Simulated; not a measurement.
# BF3GeHN (SMILES [F]/[Ge-]=[NH+]/B(F)F): what the fields show

```json
{"atom": "B", "x (Å)": "-0.1321", "y (Å)": "0.2029", "z (Å)": "0.4042"}
{"atom": "F", "x (Å)": "-2.9344", "y (Å)": "-1.7295", "z (Å)": "2.5468"}
{"atom": "F", "x (Å)": "-0.2093", "y (Å)": "-0.0769", "z (Å)": "-0.8925"}
{"atom": "F", "x (Å)": "0.8162", "y (Å)": "1.0426", "z (Å)": "0.7918"}
{"atom": "Ge", "x (Å)": "-2.3981", "y (Å)": "-1.5705", "z (Å)": "0.8752"}
{"atom": "N", "x (Å)": "-1.0394", "y (Å)": "-0.3869", "z (Å)": "1.3127"}
{"atom": "H", "x (Å)": "-0.9445", "y (Å)": "-0.1447", "z (Å)": "2.2974"}
```

Geometry: PBE0-D3(BJ)/def2-SVP.

Method: isolated molecule in a Gaussian basis; Kohn-Sham density functional theory, functional PBE0.

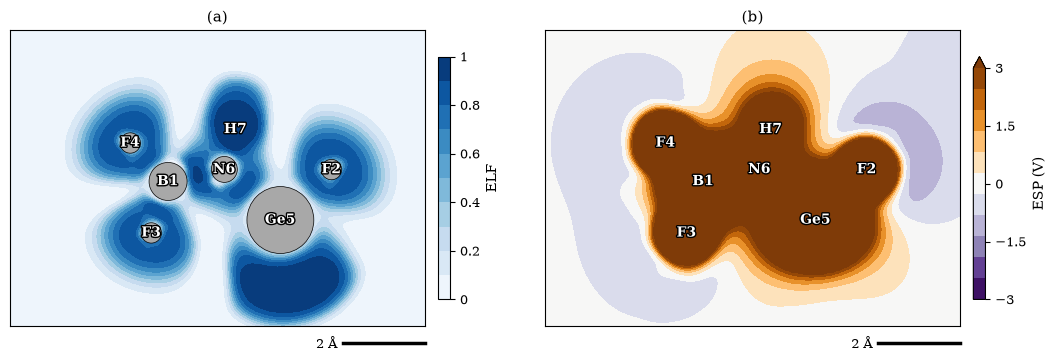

Figure 1. (a) electron localisation function; (b) electrostatic potential on the molecular plane. Grey discs cover the atomic cores in the ELF map.

**Describe what can be read from this map.**

- The plane passes through B, F, Ge, N and H nuclei.
- B–F (1.32 Å): the ELF peaks at about 0.85 between the atoms, as expected for a shared but strongly polarised pair.
- B–N (1.41 Å): the ELF peaks at about 0.95 between the atoms: a short, strongly polar bond.
- Ge–F (1.76 Å): the ELF peaks at about 0.85 in the valence shell of F, 0.5 Å from its nucleus, and is about 0.25 at the midpoint.
- Ge–N (1.85 Å): the ELF peaks at about 0.90 in the valence shell of N, 0.6 Å from its nucleus, and is about 0.45 at the midpoint.
- N–H (1.02 Å): the ELF climbs to about 1 towards the hydrogen, as it does in any bond to H: a covalent bond by its length.
- The ELF also peaks beside F3, F2 and F4, away from the bonds: lone-pair regions.
- In this plane, outside the dense part of the molecule, the potential is most negative (−1.2 V) near F2.

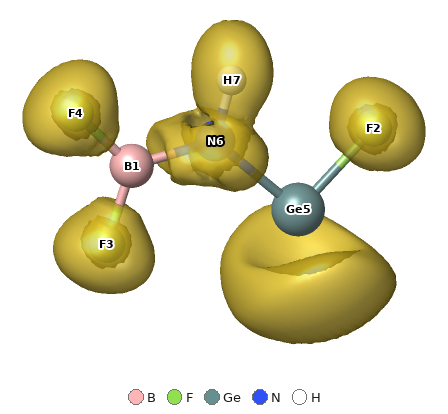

Figure 2. Isosurface of the electron localisation function at 0.75 (yellow), seen at a tilt. Only the valence region is drawn (cores and ρ < 0.01 e/Å³ removed).

**Describe the localisation domains.**

The ELF exceeds this value in two regions on F in which the atom's valence shell and bonds are merged, one lobe on Ge, pointing away from the bonds (lone pairs), one region wrapped around F (its valence shell) and one joined region spread over several atoms (H, N), in which their bonds and any lone pairs are merged.

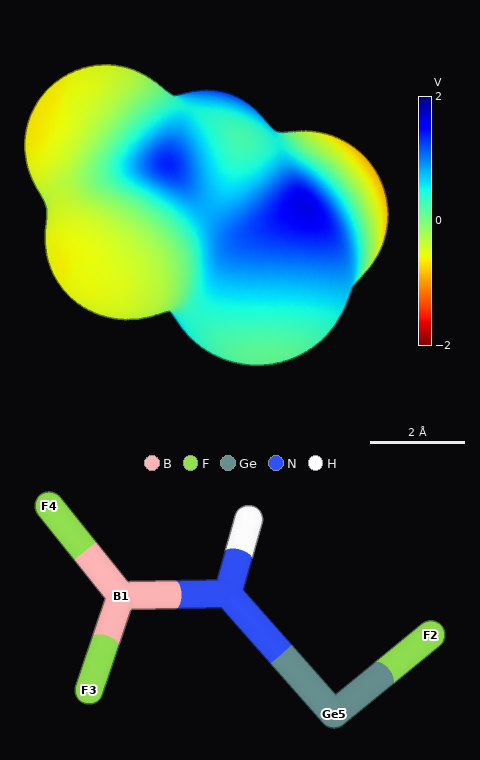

Figure 3. The electrostatic potential painted on the density surface at 0.001 e/bohr³, seen at a tilt; the colour scale runs from red (negative) to blue (positive). The bare structure is drawn below in the same view.

**Describe the electrostatic potential map.**

The most negative region (about −1.0 V) lies over F2, the most positive (about +1.6 V) over Ge5 and H7.

Time and hardware: the run behind this (7 atoms in its input) took 6.3 s on 2 threads of Intel Xeon 6975P-C (Granite Rapids). The command was `dft run input.yaml --threads 2 --pin off --max-ram 4350MiB --events-out events.jsonl --progress --plain --runs-dir runs`. The host was shared, so the time is rough. The program was a development build.
